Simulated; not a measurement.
# Sc on the C site in C: how the atoms around it move

Sc on the C site in C, a crystal with space group Fd3̄m: charge state +1, in a supercell of 128 atoms. The atoms were relaxed with PBEsol.

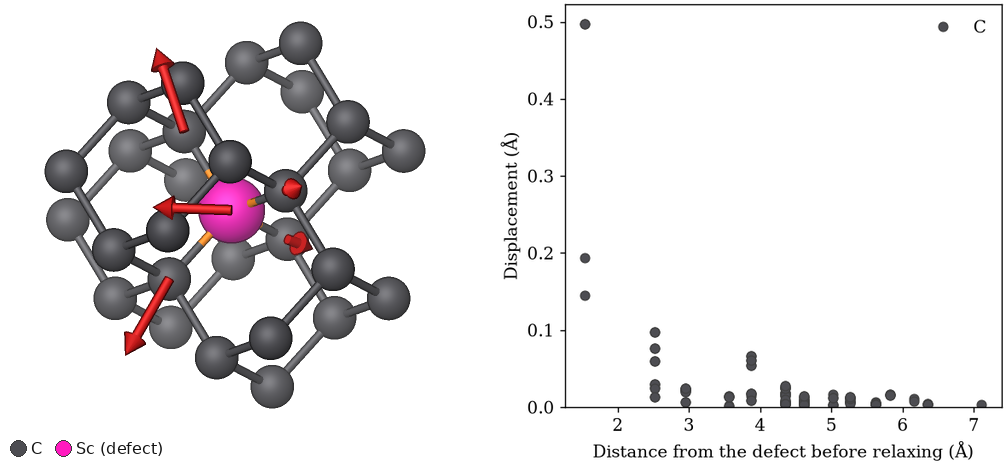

Left: the surroundings of the defect before relaxing, with arrows 3 times as long as the displacements. Right: how far each other atom moves.

The nearest neighbours of the Sc atom are four C. Their distance from it grows from 1.54 to 1.91 Å on average. They don't all do so alike: afterwards they lie between 1.84 and 2.01 Å away. Sc itself leaves the site's centre by 0.43 Å. The largest displacement of another atom is 0.50 Å; beyond 5.0 Å, half the shortest distance between a defect and its periodic image, no atom moves by more than 0.02 Å.

Run time: 5.1 min on 4 threads of Arm Neoverse V2, shared host (relaxation of atoms, PBEsol, ScC127, 128 atoms, charge +1, k-mesh 1×1×1, cutoff 420 eV).
